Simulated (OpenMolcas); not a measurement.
**CoH10O5F (charge +2): excited-state calculation (part 1 of 4)**

The run: excited-state calculation of CoH10O5F, charge +2, multiplicity 5. Method and program: MC-PDFT (tPBE)/ANO-RCC-VDZ, DKH2 (OpenMolcas 26.06).

The geometry comes from this level: GFN2-xTB.

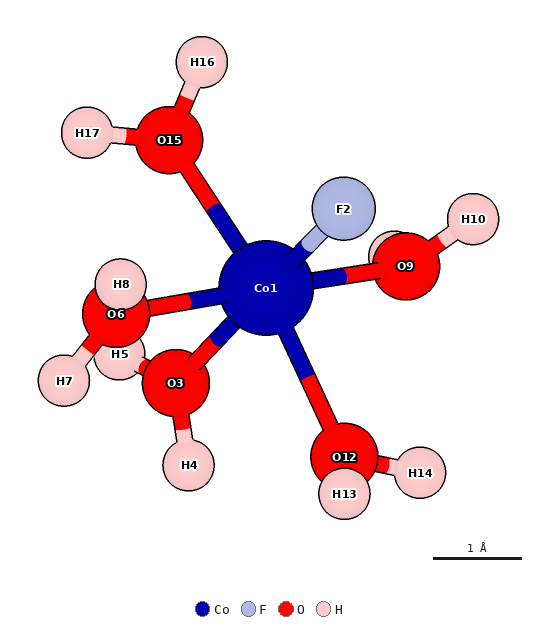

*The structure (ball-and-stick view, seen at a tilt; atoms are numbered from 1 in the order of the input). Sticks mark near contacts.*

The input:
```
&GATEWAY
  Coord
  17
  bohr
  Co     0.05878938     0.00109604     0.71934315
  F      0.34546083    -0.04898170     4.05996320
  O     -0.26074441     0.11238201    -3.19331590
  H     -0.42974262     1.64347591    -4.17867579
  H     -0.39833537    -1.29720250    -4.34911019
  O      4.12391153    -0.39079536     0.20221959
  H      5.12627896     0.30447267    -1.16021625
  H      5.18848874    -0.43391891     1.68484202
  O     -4.04654614     0.29644134     0.88465639
  H     -4.85839138     0.22765531     2.51879705
  H     -5.19771060    -0.47061739    -0.31295754
  O      0.02549241     4.06667172     0.30530415
  H      1.32768378     5.17121664     0.95686282
  H     -1.56767900     4.92402157     0.57067839
  O     -0.08968640    -4.06512215     0.19870470
  H     -0.74785911    -5.12731830     1.53224663
  H      1.40060831    -4.91347690    -0.43939912
  Basis=ANO-RCC-VDZ
  Group=NoSym
  RICD

&SEWARD

&RASSCF
  FileOrb=$CurrDir/step2.RasOrb
  Spin=5
  Nactel=6 0 0
  Inactive=39
  Ras2=5
  CIRoot=5 5 1
  OrbListing=Nothing
  OrbAppear=Compact

&MCPDFT
  KSDFT=T:PBE
```

Machine: 1 thread of Arm Neoverse V1, 24 GiB of memory available, shared host.

Launch command:
```bash
export MOLCAS_MEM=1860
pymolcas step6.input > step6.log
```

The program's output:
```
--- Start Module: gateway ---

                                              &GATEWAY

                       available to each process: 1.9 GB of memory, 1 thread

++    Symmetry information:
      ---------------------

                    Character Table for C1

                             E
                    a        1  x, y, xy, Rz, z, xz, Ry, yz, Rx, I
--

++    Basis set information:
      ----------------------

      Basis set label: CO.ANO-RCC...5S4P2D.

      Electronic valence basis set:
      ------------------
      Associated Effective Charge  27.000000 au
      Associated Actual Charge     27.000000 au
      Nuclear Model: Point charge

      Shell  nPrim  nBasis  Cartesian Spherical Contaminant
         s      21       5        X
         p      15       4        X
         d      10       2                 X

      Basis set label: F.ANO-RCC...3S2P.

      Electronic valence basis set:
      ------------------
      Associated Effective Charge   9.000000 au
      Associated Actual Charge      9.000000 au
      Nuclear Model: Point charge

      Shell  nPrim  nBasis  Cartesian Spherical Contaminant
         s      14       3        X
         p       9       2        X

      Basis set label: O.ANO-RCC...3S2P.

      Electronic valence basis set:
      ------------------
      Associated Effective Charge   8.000000 au
      Associated Actual Charge      8.000000 au
      Nuclear Model: Point charge

      Shell  nPrim  nBasis  Cartesian Spherical Contaminant
         s      14       3        X
         p       9       2        X

      Basis set label: H.ANO-RCC...2S.

      Electronic valence basis set:
      ------------------
      Associated Effective Charge   1.000000 au
      Associated Actual Charge      1.000000 au
      Nuclear Model: Point charge

      Shell  nPrim  nBasis  Cartesian Spherical Contaminant
         s       8       2        X

      Basis set label: O.ANO-RCC...3S2P.

      Electronic valence basis set:
      ------------------
      Associated Effective Charge   8.000000 au
      Associated Actual Charge      8.000000 au
      Nuclear Model: Point charge

      Shell  nPrim  nBasis  Cartesian Spherical Contaminant
         s      14       3        X
         p       9       2        X

      Basis set label: H.ANO-RCC...2S.

      Electronic valence basis set:
      ------------------
      Associated Effective Charge   1.000000 au
      Associated Actual Charge      1.000000 au
      Nuclear Model: Point charge

      Shell  nPrim  nBasis  Cartesian Spherical Contaminant
         s       8       2        X

      Basis set label: O.ANO-RCC...3S2P.

      Electronic valence basis set:
      ------------------
      Associated Effective Charge   8.000000 au
      Associated Actual Charge      8.000000 au
      Nuclear Model: Point charge

      Shell  nPrim  nBasis  Cartesian Spherical Contaminant
         s      14       3        X
         p       9       2        X

      Basis set label: H.ANO-RCC...2S.

      Electronic valence basis set:
      ------------------
      Associated Effective Charge   1.000000 au
      Associated Actual Charge      1.000000 au
      Nuclear Model: Point charge

      Shell  nPrim  nBasis  Cartesian Spherical Contaminant
         s       8       2        X

      Basis set label: O.ANO-RCC...3S2P.

      Electronic valence basis set:
      ------------------
      Associated Effective Charge   8.000000 au
      Associated Actual Charge      8.000000 au
      Nuclear Model: Point charge

      Shell  nPrim  nBasis  Cartesian Spherical Contaminant
         s      14       3        X
         p       9       2        X

      Basis set label: H.ANO-RCC...2S.

      Electronic valence basis set:
      ------------------
      Associated Effective Charge   1.000000 au
      Associated Actual Charge      1.000000 au
      Nuclear Model: Point charge

      Shell  nPrim  nBasis  Cartesian Spherical Contaminant
         s       8       2        X

      Basis set label: O.ANO-RCC...3S2P.

      Electronic valence basis set:
      ------------------
      Associated Effective Charge   8.000000 au
      Associated Actual Charge      8.000000 au
      Nuclear Model: Point charge

      Shell  nPrim  nBasis  Cartesian Spherical Contaminant
         s      14       3        X
         p       9       2        X

      Basis set label: H.ANO-RCC...2S.

      Electronic valence basis set:
      ------------------
      Associated Effective Charge   1.000000 au
      Associated Actual Charge      1.000000 au
      Nuclear Model: Point charge

      Shell  nPrim  nBasis  Cartesian Spherical Contaminant
         s       8       2        X
--

++    Molecular structure info:
      -------------------------

                    ************************************************
                    **** Cartesian Coordinates / bohr, angstrom ****
                    ************************************************

     Center  Label                x              y              z                     x              y              z
        1      CO1              0.058789       0.001096       0.719343              0.031110       0.000580       0.380660
        2      F2               0.345461      -0.048982       4.059963              0.182810      -0.025920       2.148440
        3      O3              -0.260744       0.112382      -3.193316             -0.137980       0.059470      -1.689830
        4      H4              -0.429743       1.643476      -4.178676             -0.227410       0.869690      -2.211260
        5      H5              -0.398335      -1.297203      -4.349110             -0.210790      -0.686450      -2.301450
        6      O6               4.123912      -0.390795       0.202220              2.182280      -0.206800       0.107010
        7      H7               5.126279       0.304473      -1.160216              2.712710       0.161120      -0.613960
        8      H8               5.188489      -0.433919       1.684842              2.745630      -0.229620       0.891580
        9      O9              -4.046546       0.296441       0.884656             -2.141340       0.156870       0.468140
       10      H10             -4.858391       0.227655       2.518797             -2.570950       0.120470       1.332890
       11      H11             -5.197711      -0.470617      -0.312958             -2.750510      -0.249040      -0.165610
       12      O12              0.025492       4.066672       0.305304              0.013490       2.151990       0.161560
       13      H13              1.327684       5.171217       0.956863              0.702580       2.736490       0.506350
       14      H14             -1.567679       4.924022       0.570678             -0.829580       2.605680       0.301990
       15      O15             -0.089686      -4.065122       0.198705             -0.047460      -2.151170       0.105150
       16      H16             -0.747859      -5.127318       1.532247             -0.395750      -2.713260       0.810830
       17      H17              1.400608      -4.913477      -0.439399              0.741170      -2.600100      -0.232520

                    *************************************************
                    **** InterNuclear Distances / bohr, angstrom ****
                    *************************************************

     Atom centers         bohr        angstrom
    8 H8        6 O6      1.825747        0.966144
   10 H10       9 O9      1.825990        0.966272
   16 H16      15 O15     1.827508        0.967076
   13 H13      12 O12     1.827635        0.967143
    5 H5        3 O3      1.828037        0.967356
    4 H4        3 O3      1.828570        0.967637
   14 H14      12 O12
    7 H7        6 O6      1.828762        0.967739
   11 H11       9 O9      1.829710        0.968241
   17 H17      15 O15
   17 H17      16 H16     2.923872        1.547246
   14 H14      13 H13     2.931445        1.551254
   11 H11      10 H10     2.936249        1.553796
    8 H8        7 H7      2.939974        1.555767
    5 H5        4 H4      2.945781        1.558840
    2 F2        1 CO1     3.353272        1.774475
    3 O3        1 CO1     3.927262        2.078218
   12 O12       1 CO1     4.086740        2.162610
   15 O15       1 CO1     4.102102        2.170739
    6 O6        1 CO1     4.116578        2.178399
    9 O9        1 CO1     4.119264        2.179821
   12 O12       4 H4      5.117147        2.707878
   14 H14       1 CO1     5.186781        2.744726
    4 H4        1 CO1     5.189091        2.745949
   17 H17       1 CO1     5.224575        2.764726
    8 H8        1 CO1     5.237866        2.771759
   10 H10       1 CO1     5.240995        2.773415
    5 H5        1 CO1     5.252025        2.779252
   16 H16       1 CO1     5.254724        2.780680
   14 H14       9 O9      5.259074        2.782982
   12 O12       3 O3      5.287597        2.798076
   17 H17       6 O6      5.318148        2.814243
   13 H13       1 CO1     5.328851        2.819907
   15 O15       5 H5      5.332848        2.822021
   11 H11       1 CO1     5.377634        2.845722
   15 O15       3 O3      5.383921        2.849048
    8 H8        2 F2      5.407800        2.861684
    6 O6        2 F2      5.410703        2.863221
    7 H7        1 CO1     5.413338        2.864615
    9 O9        2 F2      5.430618        2.873759
   10 H10       2 F2      5.434317        2.875717
    9 O9        3 O3      5.567408        2.946145
    6 O6        3 O3      5.568488        2.946717
   12 O12       9 O9      5.579586        2.952590
   12 O12       2 F2      5.580183        2.952906
   15 O15       2 F2      5.588207        2.957152
   15 O15       6 O6      5.590626        2.958432
   17 H17       5 H5      5.621341        2.974686
--

            Nuclear Potential Energy            669.14639585 au

--- Stop Module: gateway /rc=_RC_ALL_IS_WELL_ ---
--- Module gateway spent 2 seconds ---

--- Start Module: seward ---

                                              &SEWARD

                       available to each process: 1.9 GB of memory, 1 thread

               SEWARD will generate:
                  Multipole Moment integrals up to order  2
                  Kinetic Energy integrals
                  Nuclear Attraction integrals (point charge)
                  One-Electron Hamiltonian integrals
                  Velocity integrals
                  Relativistic Douglas-Kroll-Hess integrals:
                    - Parametrization         : EXP
                    - DKH order of Hamiltonian: 2
                    - DKH order of Properties : 0
                         - multipole moment operators
                         - electric potential operators
                         - contact operators
                  Orbital angular momentum around (  0.0352  -0.0031   0.5399 )
                  Velocity quadrupole around (  0.0352  -0.0031   0.5399 )
                  Atomic mean-field integrals
                  RI decomposed two-electron repulsion integrals stored Cholesky style
                   - acCD auxiliary basis
                   - CD Threshold:   1.00E-04

                   Integrals are discarded if absolute value <: 1.00E-14
                   Integral cutoff threshold is set to       <: 1.00E-16

            Nuclear Potential Energy            669.14639585 au

      Basis set specifications :
      Symmetry species         a
      Basis functions          101

--- Stop Module: seward /rc=_RC_ALL_IS_WELL_ ---
--- Module seward spent 2 seconds ---

--- Start Module: rasscf ---

                                              &RASSCF

                       available to each process: 1.9 GB of memory, 1 thread

      Header of the ONEINT file:
      --------------------------

      OrdInt status: non-squared

      Cartesian coordinates in angstrom:
      -----------------------------------------------------
      No.  Label        X            Y            Z
      -----------------------------------------------------
       1   CO1        0.03111000   0.00058000   0.38066000
       2   F2         0.18281000  -0.02592000   2.14844000
       3   O3        -0.13798000   0.05947000  -1.68983000
       4   H4        -0.22741000   0.86969000  -2.21126000
       5   H5        -0.21079000  -0.68645000  -2.30145000
       6   O6         2.18228000  -0.20680000   0.10701000
       7   H7         2.71271000   0.16112000  -0.61396000
       8   H8         2.74563000  -0.22962000   0.89158000
       9   O9        -2.14134000   0.15687000   0.46814000
      10   H10       -2.57095000   0.12047000   1.33289000
      11   H11       -2.75051000  -0.24904000  -0.16561000
      12   O12        0.01349000   2.15199000   0.16156000
      13   H13        0.70258000   2.73649000   0.50635000
      14   H14       -0.82958000   2.60568000   0.30199000
      15   O15       -0.04746000  -2.15117000   0.10515000
      16   H16       -0.39575000  -2.71326000   0.81083000
      17   H17        0.74117000  -2.60010000  -0.23252000
      -----------------------------------------------------
      Nuclear repulsion energy =  669.14639585

++    Wave function specifications:
      -----------------------------

      Number of closed shell electrons          78
      Number of electrons in active shells       6
      Max number of holes in RAS1 space          0
      Max nr of electrons in RAS3 space          0
      Number of inactive orbitals               39
      Number of active orbitals                  5
      Number of secondary orbitals              57
      Spin quantum number                      2.0
      State symmetry                             1
--

++    Orbital specifications:
      -----------------------
```

The OpenMolcas run behind this (17 atoms in its input) took 28 s of wall time on one thread of Arm Neoverse V1. The machine was shared, so the time is rough.
